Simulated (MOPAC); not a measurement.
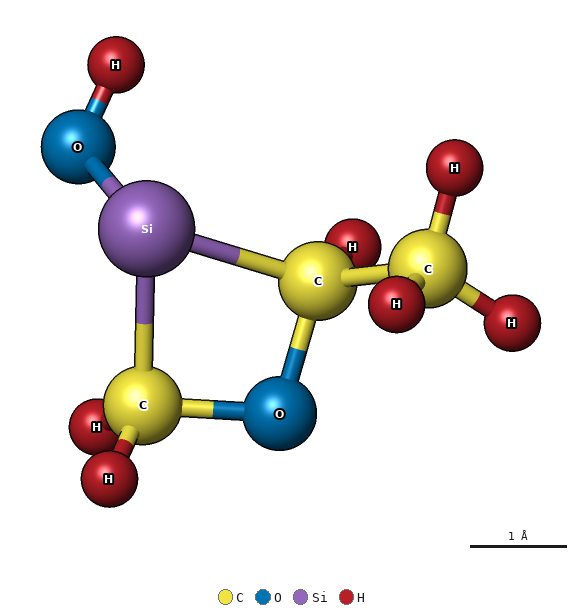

*The structure (ball-and-stick view, seen at a tilt).*

Bond lengths as drawn: C–C 1.52 Å, C–H 1.09 to 1.12 Å, C–O 1.44 Å, C–Si 1.95 to 1.97 Å, H–O 0.95 Å and O–Si 1.73 Å.

**C₃H₇O₂Si (charge −1): property calculation**

The run: property calculation of C₃H₇O₂Si, charge −1, multiplicity 3, SMILES CC1OC[Si-]1O. Method and program: PM6-DH2, unrestricted, dispersion DH2, COSMO solvent chloroform (MOPAC 23.2.5).

The geometry is that of the parent species in another charge or spin state. The geometry comes from this level: GFN2-xTB.

The input (c3h7o2si.mop):
```
PM6-DH2 1SCF NOMM EPS=4.71 CHARGE=-1 PI UHF BONDS TRIPLET AUX(PRECISION=9) THREADS=1
PM6-DH2 properties

C     0.000000  0    0.000000  0    0.000000  0   0   0   0
C     1.521948  1    0.000000  0    0.000000  0   1   0   0
O     1.444106  1  110.292540  1    0.000000  0   2   1   0
C     1.435782  1  102.136760  1  132.174230  1   3   2   1
Si    1.946152  1   93.603220  1  -12.369540  1   4   3   2
O     1.732847  1  102.143500  1  111.665780  1   5   4   3
H     1.095476  1  112.214100  1   60.359250  1   1   2   3
H     1.092428  1  108.601800  1 -121.637410  1   1   7   2
H     1.089514  1  108.508510  1  117.590460  1   1   8   7
H     1.115042  1  108.345470  1 -109.771240  1   2   3   4
H     1.104477  1  108.974980  1 -132.614700  1   4   3   2
H     1.107187  1  107.131980  1  118.611430  1   4  11   3
H     0.952225  1  112.825900  1 -143.897830  1   6   5   4
```

Hardware: 1 thread of Arm Neoverse N1, 98 GiB of memory available, shared host.

Command:
```bash
mopac c3h7o2si.mop
```

Log:
```
MOPAC v23.2.5
PM6-DH2 CALCULATION RESULTS

 *  PM6-DH2    - CORRECT DISPERSION AND HYDROGEN BOND TERMS USING PM6-DH2
 *  NOMM       - DO NOT MAKE MM CORRECTION TO CONH BARRIER
 *  TRIPLET    - SPIN STATE DEFINED AS A TRIPLET
 *  UHF        - UNRESTRICTED HARTREE-FOCK CALCULATION
 *
 *
 *
 *                 CHARGE ON SYSTEM = -1
 *
 *
 *
 *  EPS=4.71   - USE COSMO IMPLICIT SOLVATION MODEL
 *  1SCF       - DO 1 SCF AND THEN STOP
 *  THREADS=1  - MULTI-THREADING NOT USED
 *  AUX        - OUTPUT AUXILIARY INFORMATION
 *  BONDS      - FINAL BOND-ORDER MATRIX TO BE PRINTED
 *  PI         - BONDS MATRIX, SPLIT INTO SIGMA-PI-DELL COMPONENTS, TO BE PRINTED
PM6-DH2 1SCF NOMM EPS=4.71 CHARGE=-1 PI UHF BONDS TRIPLET AUX(PRECISION=9) THREADS=1
 PM6-DH2 properties

  ATOM    CHEMICAL      BOND LENGTH      BOND ANGLE     TWIST ANGLE
 NUMBER    SYMBOL       (ANGSTROMS)      (DEGREES)       (DEGREES)
   (I)                     NA:I           NB:NA:I       NC:NB:NA:I       NA    NB    NC
     1       C          0.00000000       0.0000000       0.0000000        0     0     0
     2       C          1.52194800  *    0.0000000       0.0000000        1     0     0
     3       O          1.44410600  *  110.2925400  *    0.0000000        2     1     0
     4       C          1.43578200  *  102.1367600  *  132.1742300  *     3     2     1
     5      Si          1.94615200  *   93.6032200  *  -12.3695400  *     4     3     2
     6       O          1.73284700  *  102.1435000  *  111.6657800  *     5     4     3
     7       H          1.09547600  *  112.2141000  *   60.3592500  *     1     2     3
     8       H          1.09242800  *  108.6018000  * -121.6374100  *     1     7     2
     9       H          1.08951400  *  108.5085100  *  117.5904600  *     1     8     7
    10       H          1.11504200  *  108.3454700  * -109.7712400  *     2     3     4
    11       H          1.10447700  *  108.9749800  * -132.6147000  *     4     3     2
    12       H          1.10718700  *  107.1319800  *  118.6114300  *     4    11     3
    13       H          0.95222500  *  112.8259000  * -143.8978300  *     6     5     4

          CARTESIAN COORDINATES

    NO.       ATOM           X           Y           Z

     1         C          0.0000      0.0000      0.0000
     2         C          1.5219      0.0000      0.0000
     3         O          2.0228      1.3545      0.0000
     4         C          3.0114      1.3108      1.0403
     5        Si          2.4143     -0.4186      1.7039
     6         O          3.7453     -1.4476      1.2888
     7         H         -0.4142      0.5016     -0.8815
     8         H         -0.3710     -1.0272      0.0229
     9         H         -0.3587      0.5172      0.8893
    10         H          1.8671     -0.5018     -0.9340
    11         H          2.8705      2.1805      1.7064
    12         H          4.0226      1.3991      0.5980
    13         H          3.4696     -2.3206      1.0268

           Empirical Formula: C3 H7 O2 Si  =    13 atoms

      MOLECULAR POINT GROUP   :   C1

 TRIPLET STATE CALCULATION

          UHF CALCULATION, NO. OF ALPHA ELECTRONS =   19
                           NO. OF BETA  ELECTRONS =   17

          *********************************************
          *                                           *
          *                 WARNING                   *
          *                                           *
          *********************************************

          Dispersion parameters missing for Silicon

          *********************************************
          *                                           *
          *              END OF WARNING               *
          *                                           *
          *********************************************

 -------------------------------------------------------------------------------
 PM6-DH2 1SCF NOMM EPS=4.71 CHARGE=-1 PI UHF BONDS TRIPLET AUX(PRECISION=9) THREADS=1
 PM6-DH2 properties

     1SCF WAS SPECIFIED, SO BFGS WAS NOT USED
     SCF FIELD WAS ACHIEVED

                              PM6-DH2 CALCULATION

          FINAL HEAT OF FORMATION =       -108.25722 KCAL/MOL =    -452.94822 KJ/MOL
          VAN DER WAALS AREA      =        137.03 SQUARE ANGSTROMS

          DIELECTRIC ENERGY       =         -2.07767 EV
          COSMO AREA              =        137.03 SQUARE ANGSTROMS
          COSMO VOLUME            =        132.31 CUBIC ANGSTROMS

          IONIZATION POTENTIAL    =          4.487768 EV
          ALPHA SOMO LUMO (EV)    =         -4.488  1.060
          BETA  SOMO LUMO (EV)    =         -8.007 -0.620
          NO. OF ALPHA ELECTRONS  =         19
          NO. OF BETA  ELECTRONS  =         17
          MOLECULAR WEIGHT        =        103.1726         POINT GROUP:  C1

          MOLECULAR DIMENSIONS (Angstroms)

            Atom       Atom       Distance
            H    13    H     7     5.16623
            H     8    H    11     4.68234
            H     9    H    10     2.61411

          SCF CALCULATIONS        =          2

          WALL-CLOCK TIME         =      0.055 SECONDS
          COMPUTATION TIME        =      0.055 SECONDS

  ATOM    CHEMICAL      BOND LENGTH      BOND ANGLE     TWIST ANGLE
 NUMBER    SYMBOL       (ANGSTROMS)      (DEGREES)       (DEGREES)
   (I)                     NA:I           NB:NA:I       NC:NB:NA:I       NA    NB    NC
     1       C          0.00000000       0.0000000       0.0000000        0     0     0
     2       C          1.52194800  *    0.0000000       0.0000000        1     0     0
     3       O          1.44410600  *  110.2925400  *    0.0000000        2     1     0
     4       C          1.43578200  *  102.1367600  *  132.1742300  *     3     2     1
     5      Si          1.94615200  *   93.6032200  *  -12.3695400  *     4     3     2
     6       O          1.73284700  *  102.1435000  *  111.6657800  *     5     4     3
     7       H          1.09547600  *  112.2141000  *   60.3592500  *     1     2     3
     8       H          1.09242800  *  108.6018000  * -121.6374100  *     1     7     2
     9       H          1.08951400  *  108.5085100  *  117.5904600  *     1     8     7
    10       H          1.11504200  *  108.3454700  * -109.7712400  *     2     3     4
    11       H          1.10447700  *  108.9749800  * -132.6147000  *     4     3     2
    12       H          1.10718700  *  107.1319800  *  118.6114300  *     4    11     3
    13       H          0.95222500  *  112.8259000  * -143.8978300  *     6     5     4

                             CARTESIAN COORDINATES

   1    C        0.000000000     0.000000000     0.000000000
   2    C        1.521948000     0.000000000     0.000000000
   3    O        2.022783505     1.354476259     0.000000000
   4    C        3.011402808     1.310763861     1.040284121
   5   Si        2.414312729    -0.418587191     1.703862288
   6    O        3.745330924    -1.447618174     1.288838761
   7    H       -0.414165104     0.501566635    -0.881456660
   8    H       -0.371032649    -1.027233794     0.022900680
   9    H       -0.358676184     0.517190353     0.889329124
  10    H        1.867102218    -0.501803875    -0.934012901
  11    H        2.870539220     2.180461888     1.706356365
  12    H        4.022558973     1.399085140     0.597988277
  13    H        3.469643021    -2.320583829     1.026809001

           Empirical Formula: C3 H7 O2 Si  =    13 atoms

      MOLECULAR POINT GROUP   :   C1

          ALPHA EIGENVALUES
 -29.20091 -28.09901 -25.36238 -22.14564 -19.97584 -16.85881 -15.48918 -14.92003
 -14.04031 -13.05545 -12.85968 -12.14633 -11.75336 -11.41087 -10.40911  -8.77059
  -8.51538  -6.63572  -4.48777   1.06009   2.53103   3.15082   3.51337   3.73151
   4.57928   5.04148   5.33805   5.80219   5.86645   6.83973   6.95449   7.00842
   7.14388   7.22034   7.45372   7.97194

           BETA EIGENVALUES
 -29.04439 -27.51264 -25.31360 -21.98497 -19.80156 -16.51464 -15.24053 -14.77812
 -13.94735 -12.79470 -12.58690 -12.06502 -11.41936 -11.20875  -9.55244  -8.56253
  -8.00707  -0.61981   1.74251   1.79127   3.18014   3.44557   3.79049   4.01542
   4.87669   5.29150   5.48399   5.87649   6.04698   6.87162   6.96582   7.07998
   7.22602   7.26936   7.50186   7.97638

              NET ATOMIC CHARGES AND DIPOLE CONTRIBUTIONS

  ATOM NO.   TYPE          CHARGE      No. of ELECS.   s-Pop       p-Pop       d-Pop
    1          C          -0.524317        4.5243     1.08698     3.43734
    2          C           0.103755        3.8962     1.12510     2.77114
    3          O          -0.484555        6.4846     1.85042     4.63413
    4          C          -0.167997        4.1680     1.12179     3.04621
    5         Si          -0.421381        4.4214     1.49285     2.13761     0.79092
    6          O          -0.666710        6.6667     1.71122     4.95549
    7          H           0.149751        0.8502     0.85025
    8          H           0.157368        0.8426     0.84263
    9          H           0.165033        0.8350     0.83497
   10          H           0.096570        0.9034     0.90343
   11          H           0.119511        0.8805     0.88049
   12          H           0.113678        0.8863     0.88632
   13          H           0.359293        0.6407     0.64071
 DIPOLE           X         Y         Z       TOTAL
 POINT-CHG.    -2.916    -0.803    -1.799     3.519
 HYBRID         0.912     0.589    -1.142     1.576
 SUM           -2.004    -0.214    -2.941     3.565

          ATOMIC ORBITAL ELECTRON POPULATIONS

     Atom    s        px        py        pz      x^2-y^2     xz        z^2       yz        xy
    1  C   1.08698   1.08690   1.17193   1.17850
    2  C   1.12510   0.91917   0.76752   1.08445
    3  O   1.85042   1.62143   1.40959   1.60312
    4  C   1.12179   0.94056   1.17841   0.92724
    5 Si   1.49285   0.43049   1.00155   0.70557   0.12344   0.14184   0.11580   0.10818   0.30166
    6  O   1.71122   1.72707   1.43750   1.79092
    7  H   0.85025
    8  H   0.84263
    9  H   0.83497
   10  H   0.90343
   11  H   0.88049
   12  H   0.88632
   13  H   0.64071

          SIGMA-PI BOND-ORDER MATRIX

                 S-SIGMA    P-SIGMA      P-PI     S-SIGMA    P-SIGMA      P-PI
                  C  1       C  1       C  1       C  2       C  2       C  2
------------------------------------------------------------------------------
 S-SIGMA  C  1   0.989980
 P-SIGMA  C  1   0.000000   2.894237
   P-PI   C  1   0.000000   0.000000   0.028295
 S-SIGMA  C  2   0.035855   0.197391   0.000321   0.894361
 P-SIGMA  C  2   0.191747   0.537939   0.000201   0.000000   2.537003
   P-PI   C  2   0.001445   0.002416   0.020451   0.000000   0.000000   0.119528
 S-SIGMA  O  3   0.000073   0.000344   0.000356   0.002858   0.087257   0.002263
 P-SIGMA  O  3   0.001575   0.003614   0.000286   0.142382   0.630613   0.000546
   P-PI   O  3   0.002078   0.002860   0.003002   0.000417   0.001706   0.033546
 S-SIGMA  C  4   0.000628   0.001351   0.000313   0.000869   0.000172   0.007030
 P-SIGMA  C  4   0.001003   0.002751   0.000462   0.000613   0.001701   0.001460
   P-PI   C  4   0.000215   0.000520   0.000732   0.009077   0.002596   0.011757
 S-SIGMA Si  5   0.000072   0.000383   0.000240   0.031671   0.147953   0.009645
 P-SIGMA Si  5   0.002589   0.000679   0.000393   0.174505   0.237964   0.008420
   P-PI  Si  5   0.000501   0.001447   0.000140   0.004881   0.017181   0.012525
 D-SIGMA Si  5   0.000000   0.000000   0.000000   0.000000   0.000000   0.000000
   D-PI  Si  5   0.000000   0.000000   0.000000   0.000000   0.000000   0.000000
  D-DELL Si  5   0.000000   0.000000   0.000000   0.000000   0.000000   0.000000
 S-SIGMA  O  6   0.000239   0.000200   0.000064   0.000177   0.000080   0.000392
 P-SIGMA  O  6   0.000137   0.000452   0.000046   0.004185   0.006351   0.001854
   P-PI   O  6   0.000057   0.000010   0.000075   0.000926   0.001326   0.000988
 S-SIGMA  H  7   0.252299   0.714252   0.000695   0.000119   0.000002   0.000579
 S-SIGMA  H  8   0.253071   0.709202   0.000382   0.000299   0.001434   0.000980
 S-SIGMA  H  9   0.246228   0.716997   0.000068   0.000092   0.000096   0.000586
 S-SIGMA  H 10   0.000125   0.001297   0.000043   0.285398   0.666673   0.000746
 S-SIGMA  H 11   0.000021   0.000056   0.000009   0.001461   0.002970   0.000830
 S-SIGMA  H 12   0.000015   0.000071   0.000014   0.000844   0.000978   0.001052
 S-SIGMA  H 13   0.000007   0.000004   0.000003   0.000018   0.000064   0.000018

                 S-SIGMA    P-SIGMA      P-PI     S-SIGMA    P-SIGMA      P-PI
                  O  3       O  3       O  3       C  4       C  4       C  4
------------------------------------------------------------------------------
 S-SIGMA  O  3   0.200267
 P-SIGMA  O  3   0.000000   1.615396
   P-PI   O  3   0.000000   0.000000   0.095554
 S-SIGMA  C  4   0.004008   0.149868   0.000214   0.879754
 P-SIGMA  C  4   0.089139   0.650323   0.001107   0.000000   2.502977
   P-PI   C  4   0.000787   0.000032   0.030276   0.000000   0.000000   0.096504
 S-SIGMA Si  5   0.001981   0.016066   0.001115   0.030856   0.147796   0.008752
 P-SIGMA Si  5   0.009657   0.001947   0.000536   0.134350   0.187999   0.007837
   P-PI  Si  5   0.000174   0.000378   0.000842   0.011717   0.027424   0.015408
 D-SIGMA Si  5   0.000000   0.000000   0.000000   0.000000   0.000000   0.000000
   D-PI  Si  5   0.000000   0.000000   0.000000   0.000000   0.000000   0.000000
  D-DELL Si  5   0.000000   0.000000   0.000000   0.000000   0.000000   0.000000
 S-SIGMA  O  6   0.000008   0.000247   0.000466   0.000980   0.003674   0.000066
 P-SIGMA  O  6   0.000159   0.000185   0.000445   0.001913   0.003376   0.000556
   P-PI   O  6   0.000122   0.000930   0.000915   0.000003   0.002228   0.001475
 S-SIGMA  H  7   0.000108   0.000068   0.000375   0.000109   0.000011   0.000622
 S-SIGMA  H  8   0.000865   0.004609   0.000946   0.000000   0.000145   0.000547
 S-SIGMA  H  9   0.000041   0.000168   0.000381   0.000055   0.000101   0.000054
 S-SIGMA  H 10   0.000007   0.005321   0.004541   0.000689   0.001398   0.000872
 S-SIGMA  H 11   0.000009   0.001823   0.004371   0.265466   0.695012   0.001986
 S-SIGMA  H 12   0.000032   0.004260   0.005311   0.268279   0.683094   0.002059
 S-SIGMA  H 13   0.000019   0.000155   0.000104   0.000884   0.002161   0.000278

                 S-SIGMA    P-SIGMA      P-PI     D-SIGMA      D-PI      D-DELL
                 Si  5      Si  5      Si  5      Si  5      Si  5      Si  5
------------------------------------------------------------------------------
 S-SIGMA Si  5   0.480589
 P-SIGMA Si  5   0.000000   1.080678
   P-PI  Si  5   0.000000   0.000000   0.269276
 D-SIGMA Si  5   0.000000   0.000000   0.000000   0.000000
   D-PI  Si  5   0.000000   0.000000   0.000000   0.000000   0.000000
  D-DELL Si  5   0.000000   0.000000   0.000000   0.000000   0.000000   0.000000
 S-SIGMA  O  6   0.008745   0.159979   0.013194   0.000000   0.000000   0.000000
 P-SIGMA  O  6   0.066666   0.141176   0.000017   0.000000   0.000000   0.000000
   P-PI   O  6   0.000860   0.002803   0.150050   0.000000   0.000000   0.000000
 S-SIGMA  H  7   0.002183   0.001858   0.000323   0.000000   0.000000   0.000000
 S-SIGMA  H  8   0.000095   0.000508   0.000094   0.000000   0.000000   0.000000
 S-SIGMA  H  9   0.000007   0.001474   0.000167   0.000000   0.000000   0.000000
 S-SIGMA  H 10   0.000463   0.000953   0.003846   0.000000   0.000000   0.000000
 S-SIGMA  H 11   0.000025   0.000590   0.001606   0.000000   0.000000   0.000000
 S-SIGMA  H 12   0.000176   0.003630   0.002754   0.000000   0.000000   0.000000
 S-SIGMA  H 13   0.004843   0.000831   0.004607   0.000000   0.000000   0.000000

                 S-SIGMA    P-SIGMA      P-PI     S-SIGMA    S-SIGMA    S-SIGMA
                  O  6       O  6       O  6       H  7       H  8       H  9
------------------------------------------------------------------------------
 S-SIGMA  O  6   0.364836
 P-SIGMA  O  6   0.000000   0.895097
   P-PI   O  6   0.000000   0.000000   0.164411
 S-SIGMA  H  7   0.000009   0.000211   0.000015   0.975098
 S-SIGMA  H  8   0.000027   0.000009   0.000049   0.000592   0.974806
 S-SIGMA  H  9   0.000074   0.000032   0.000037   0.000580   0.000858   0.972048
 S-SIGMA  H 10   0.000041   0.000303   0.000752   0.000086   0.000005   0.003947
 S-SIGMA  H 11   0.000398   0.000255   0.000077   0.000001   0.000042   0.000004
 S-SIGMA  H 12   0.000189   0.000312   0.000581   0.000000   0.000043   0.000003
 S-SIGMA  H 13   0.175589   0.666459   0.000131   0.000001   0.000003   0.000000

                 S-SIGMA    S-SIGMA    S-SIGMA    S-SIGMA
                  H 10       H 11       H 12       H 13
------------------------------------------------------
 S-SIGMA  H 10   0.977573
 S-SIGMA  H 11   0.000048   0.977181
 S-SIGMA  H 12   0.000001   0.000001   0.973804
 S-SIGMA  H 13   0.000019   0.000122   0.000106   0.856428

                    (SZ)    =    1.000000
                    (S**2)  =    2.006852

          ATOMIC ORBITAL SPIN POPULATIONS

    Atom   Total    s     px     py     pz   x^2-y^2  xz     z^2    yz     xy
         Atomic
    1  C -0.0026 -0.001 -0.002  0.000 -0.000
    2  C  0.1279  0.012  0.009  0.028  0.078
    3  O  0.0377  0.001 -0.001  0.015  0.023
    4  C  0.1803  0.026  0.004  0.088  0.062
    5 Si  1.5127  0.221  0.028  0.582  0.410  0.023  0.017  0.023  0.054  0.155
    6  O  0.1342  0.015  0.066  0.007  0.046
    7  H  0.0021  0.002
    8  H  0.0004  0.000
    9  H  0.0002  0.000
   10  H  0.0092  0.009
   11  H  0.0002  0.000
   12  H  0.0075  0.008
   13  H -0.0099 -0.010

          BONDING CONTRIBUTION OF EACH ALPHA M.O.

  0.6756  0.5877  0.9400  0.7698  0.7643  0.7472  0.7097  0.8909  0.7626  0.3012
  0.8832  0.9089  0.3344  0.9009  0.4706  0.4068  0.8028  0.4507  0.0718 -0.2980
 -0.6513 -0.6309 -0.1244 -0.2562 -0.6182 -0.6010 -0.9169 -0.9039 -0.6984 -0.9805
 -0.9801 -0.9797 -0.8100 -0.9841 -0.9868 -0.9588

          BONDING CONTRIBUTION OF EACH BETA  M.O.

  0.6891  0.6648  0.9448  0.8121  0.7777  0.8017  0.7790  0.9361  0.7719  0.9046
  0.4619  0.9168  0.8707  0.4607  0.7161  0.4269  1.0079 -0.6026 -0.2581 -0.2645
 -0.3296 -0.7614 -0.1423 -0.3047 -0.5675 -0.6224 -0.8591 -0.9293 -0.6541 -0.9738
 -0.9748 -0.9664 -0.8748 -0.9223 -0.9780 -0.9573

            (VALENCIES)   BOND ORDERS

     1  C     (3.922)     2  C 1.016     7  H 0.995     9  H 0.991     8  H 0.990     3  O 0.015     5 Si 0.014

     2  C     (3.848)     1  C 1.016    10  H 0.980     3  O 0.928     5 Si 0.854     4  C 0.036     6  O 0.017

     3  O     (1.973)     4  C 0.952     2  C 0.928     5 Si 0.061     1  C 0.015    10  H 0.010

     4  C     (3.836)    11  H 0.990    12  H 0.981     3  O 0.952     5 Si 0.809     2  C 0.036     6  O 0.015

     5 Si     (4.358)     6  O 1.045     2  C 0.854     4  C 0.809     3  O 0.061    13  H 0.023     1  C 0.014
                         12  H 0.012    10  H 0.010

     6  O     (1.998)     5 Si 1.045    13  H 0.866     2  C 0.017     4  C 0.015

     7  H     (0.978)     1  C 0.995

     8  H     (0.975)     1  C 0.990

     9  H     (0.973)     1  C 0.991

    10  H     (0.991)     2  C 0.980     5 Si 0.010     3  O 0.010

    11  H     (0.986)     4  C 0.990

    12  H     (0.987)     4  C 0.981     5 Si 0.012

    13  H     (0.871)     6  O 0.866     5 Si 0.023

 *                    *
 * JOB ENDED NORMALLY *
 *                    *

 TOTAL JOB TIME:             0.07 SECONDS

 == MOPAC DONE ==
```

Key numbers:

```json
{"quantity": "outcome", "value": "converged"}
{"quantity": "heat of formation", "value": "−108.26 kcal/mol"}
{"quantity": "basis functions", "value": "36"}
{"quantity": "⟨S²⟩", "value": "2.007"}
{"quantity": "peak memory", "value": "0.075 GiB"}
```

Notes:

MOPAC's energies along a path are heats of formation.
